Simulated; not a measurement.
## Single-point calculation, with input and output: GaAs

System: GaAs (Fm-3m, 2 atoms in the cell).
Method: DFT, PBE, PAW with the program's default frozen-core files, scalar-relativistic, no spin polarisation.

Its volume is 0.78 times that of the source entry. It belongs to a series of runs on one base structure; here: volume scaled by 0.78, to set the pressure. Figures and captions count atoms from 1; the log counts them from 0 in places.

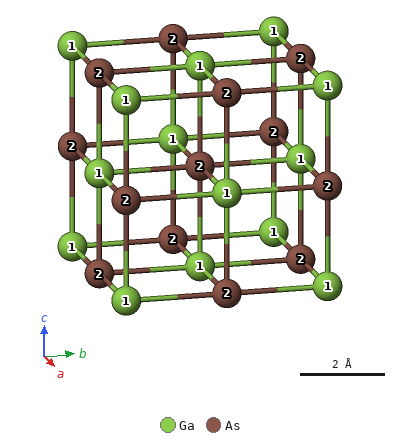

**Figure 1.** The structure (ball-and-stick view of the cell 4 times as large as that of the calculation, set on its symmetry axes, seen slightly off an axis; atoms are numbered from 1 in the order of the input). Near neighbours in the crystal (not all of them lie inside the picture): Ga has 6 As at 2.48 Å; As has 6 Ga at 2.48 Å.

The input:
```yaml
crystal:
  lattice:
    - [0.0, 2.4815196778, 2.4815196778]
    - [2.4815196778, 0.0, 2.4815196778]
    - [2.4815196778, 2.4815196778, 0.0]
  atoms:
    - { symbol: Ga, position: [0.0, 0.0, 0.0] }
    - { symbol: As, position: [0.5, 0.5, 0.5] }
kpoints:
  mp_grid: { grid: [14, 14, 14] }
scf:
  occupations: { method: fermi_dirac, width: 0.05 }
hamiltonian:
  xc: pbe
  pseudopotentials: { kind: paw }
output:
  forces: true
  stress: true
  eigenvalues: true
```

Machine: 1 thread of Arm Neoverse V2, 24 GiB of memory available, shared host.

Run as:
```bash
dft run input.yaml --threads 1 --pin off --max-ram 3584MiB --backend cpu --events-out ev --progress --plain --runs-dir out
```

The program's output:
```
Engine: dft, aarch64-unknown-linux-gnu
Pseudopotentials: kind: paw
Pseudopotential: Ga, paw, valence charge 13, recommended cutoff 420 eV (normal), Ga.paw
Pseudopotential: As, paw, valence charge 15, recommended cutoff 420 eV (normal), As.paw
Functional definition: PBE
  parameter kappa = 0.804
  parameter beta = 0.06672455060314922
  exchange = pbe_x(kappa = kappa, mu = beta*pi^2/3)
  correlation = pbe_c(beta = beta)
Crystal: 2 atoms, lattice volume = 30.562 Å³
Basis set: ecut = 420 eV, 609 PW (Γ), exchange–correlation on 48×48×48 points (8 copies of the dense FFT grid, shifted against one another)
Bands: 18, of which v1, the nominal top of the filled ones, is band 14 counted from 1 (13 counted from 0)
Symmetry: 48 space group operations
Space group: Fm-3m (ITA 225), of the structure as read, at distance tolerance 3.1e-5 Å
k-points: 104 of 2744
Non-local potential: Ga, projectors of the file, l = 0: 2, l = 1: 2, l = 2: 3, l = 3: 1
Non-local potential: As, projectors of the file, l = 0: 2, l = 1: 2, l = 2: 3, l = 3: 1
PAW form: soft (Blöchl's): semilocal exchange-correlation on the pseudo side does not see the compensation charge
PAW one-centre angular grid: Ga, 590 points (default); XC on 64 Gauss nodes
PAW one-centre angular grid: As, 590 points (default); XC on 64 Gauss nodes
Initial density: superposition of atomic densities (neutral atoms: chi_scale 0, normalization atom), corrected by the library's trained network
Initial wavefunctions: pseudopotential atomic-orbital guess
Functional: x = pbe(κ = 0.804, μ = 0.2195149727645171), c = pbe(β = 0.06672455060314922)
SCF iter   1: F=—  HF=-8638.539617 eV  |F-HF|=—  |Δ(HF+E_count)|=         —  Δρ=2.78e-3  dr2=1.46e-3  ethr=1.77e-3  ⟨swp⟩=5.2  Hψ=8875  notcnv=0
preconditioner: auto → Kerker (q_TF=auto, 2.689 Å⁻¹)  [metal: Δε(μ)=0.057 eV  Ē_g=16.842 eV  σ=0.050 eV  W_gap=0.26  n_scr=14 (ndim 8)  ℏωp=28.5 eV  f_vac=0.000  D(μ)=0.99/eV (n_scr^D=8)]
SCF iter   2: F=—  HF=-8638.539094 eV  |F-HF|=—  |Δ(HF+E_count)|=   5.24e-4  Δρ=1.90e-3  dr2=6.38e-4  ethr=5.23e-6  ⟨swp⟩=1.3  Hψ=2803  notcnv=0
SCF iter   3: F=—  HF=-8638.539189 eV  |F-HF|=—  |Δ(HF+E_count)|=   9.52e-5  Δρ=8.35e-4  dr2=9.42e-5  ethr=2.28e-6  ⟨swp⟩=2.3  Hψ=3024  notcnv=0
SCF iter   4: F=—  HF=-8638.539037 eV  |F-HF|=—  |Δ(HF+E_count)|=   1.52e-4  Δρ=3.34e-4  dr2=1.16e-5  ethr=3.37e-7  ⟨swp⟩=2.0  Hψ=3320  notcnv=0
SCF iter   5: F=—  HF=-8638.539037 eV  |F-HF|=—  |Δ(HF+E_count)|=   5.67e-7  Δρ=9.33e-5  dr2=3.25e-6  ethr=4.15e-8  ⟨swp⟩=2.0  Hψ=3328  notcnv=0
SCF iter   6: F=—  HF=-8638.539036 eV  |F-HF|=—  |Δ(HF+E_count)|=   1.43e-7  Δρ=6.58e-5  dr2=8.90e-7  ethr=1.16e-8  ⟨swp⟩=2.0  Hψ=3332  notcnv=0
SCF iter   7: F=—  HF=-8638.539036 eV  |F-HF|=—  |Δ(HF+E_count)|=   4.31e-7  Δρ=2.48e-5  dr2=1.30e-7  ethr=3.18e-9  ⟨swp⟩=2.5  Hψ=3332  notcnv=0
SCF iter   8: F=-8638.539036 eV  HF=-8638.539036 eV  |F-HF|=3.38e-8  |Δ(HF+E_count)|=   1.23e-8  Δρ=9.87e-6  dr2=1.84e-8  ethr=3.57e-10  ⟨swp⟩=4.0  Hψ=6243  notcnv=0
SCF 1 converged in 8 iterations: F = -8638.539036 eV  dr2 = 1.84e-8
  greatest PAW one-centre occupation: 0.999 electrons in one spin orbital (limit 2), on the As atom at site 1 (counted from 0), in its partial waves of l = 2
```

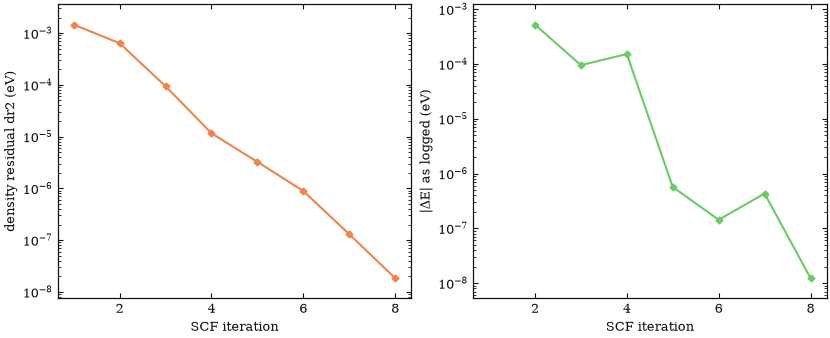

**Figure 2.** Convergence of the self-consistent field: density residual dr2 and size of the energy change against the SCF iteration. The residual falls at every step.

```
SCF converged after 8 iterations
Free energy (F): -8638.539036 eV
Harris-Foulkes:  -8638.539036 eV  (|F-HF|=3.38e-8)
Internal energy: -8638.530979 eV  (E = F + TS)
E sigma→0 (E₀):  -8638.535008 eV
Entropy (-TS):   -0.008057 eV (-4.028 meV/atom)
Fermi energy:    14.414364 eV
--- Per-component energies (eV) ---
  E_band       = -153.890720
  E_kinetic    = 226.208873
  E_local      = -2998.072254  (includes V_loc(G=0)·N_el)
  E_nonlocal   = -246.374771
  E_hartree    = 1591.525219
  E_xc         = -152.352335
  E_vxc        = -142.657224  (∫ρ·V_xc dr)
  E_paw        = -3822.354201  (= ΣΔE_a)
  E_vpaw       = -176.055143  (= ΣTr[D̂ρ^β])
  E_aug_tail   = -0.000141  (compensation charges beyond the density's cutoff)
  E_ewald      = -3237.111370
  E_smearing   = -0.008057  (= −TS)
  E_closure    = -0.000000  (closes the sum)
  Σ components = -8638.539036   (vs F -8638.539036, Δ=0.00e0)
--- Forces (eV/Å), atoms counted from 1 ---
  atom   1  Ga    -0.00000000    -0.00000000    -0.00000000
  atom   2  As     0.00000000    -0.00000000     0.00000000
  max |Σ_I F_I| component: 1.38e-30 eV/Å
--- Stress (GPa, compression-positive) ---
       31.444099      -0.000000      -0.000000
       -0.000000      31.444099       0.000000
        0.000000       0.000000      31.444099
  P = ⅓ Tr σ = 31.4441 GPa (314.441 kbar)
--- Band table (eV; the first three rows and the last of 104) ---
  k-point 0: bands = ["-21.2242", "-21.2242", "-21.2085", "-21.2085", "-21.2085", "-0.9220", "-0.8108", "-0.8108", "-0.7848", "-0.7848", "-0.7848", "14.3994", "14.3994", "14.3994", "16.7936", "21.7993", "21.7993", "21.7993"]
  k-point 1: bands = ["-21.2241", "-21.2241", "-21.2084", "-21.2083", "-21.2083", "-0.8366", "-0.8140", "-0.8140", "-0.7836", "-0.7823", "-0.7823", "13.4722", "14.3875", "14.3875", "17.4616", "21.5020", "21.8897", "21.8897"]
  k-point 2: bands = ["-21.2240", "-21.2240", "-21.2081", "-21.2075", "-21.2075", "-0.8244", "-0.8244", "-0.7949", "-0.7739", "-0.7739", "-0.5670", "11.8346", "14.3655", "14.3655", "18.1672", "21.1275", "21.1275", "21.3599"]
  k-point 103: bands = ["-21.2268", "-21.2212", "-21.2069", "-21.2040", "-21.1990", "-1.1254", "-0.8315", "-0.7894", "-0.7564", "-0.6888", "4.0946", "7.8504", "8.1743", "8.9426", "17.0296", "19.9549", "21.2490", "23.5155"]
```

Key numbers:

```json
{"quantity": "outcome", "value": "converged"}
{"quantity": "space group (tolerance 0.01 Å)", "value": "Fm-3m (225)"}
{"quantity": "electrons treated", "value": "28"}
{"quantity": "free energy", "value": "−8638.5390 eV"}
{"quantity": "Fermi energy", "value": "14.414 eV"}
{"quantity": "pressure", "value": "31.44 GPa"}
{"quantity": "largest force (length of the vector)", "value": "under 0.001 eV/Å"}
{"quantity": "wall time", "value": "2.6 s"}
{"quantity": "peak memory", "value": "0.34 GiB"}
```

Notes:

The cell is under a pressure of 31 GPa at this level, so it is not at its equilibrium volume.
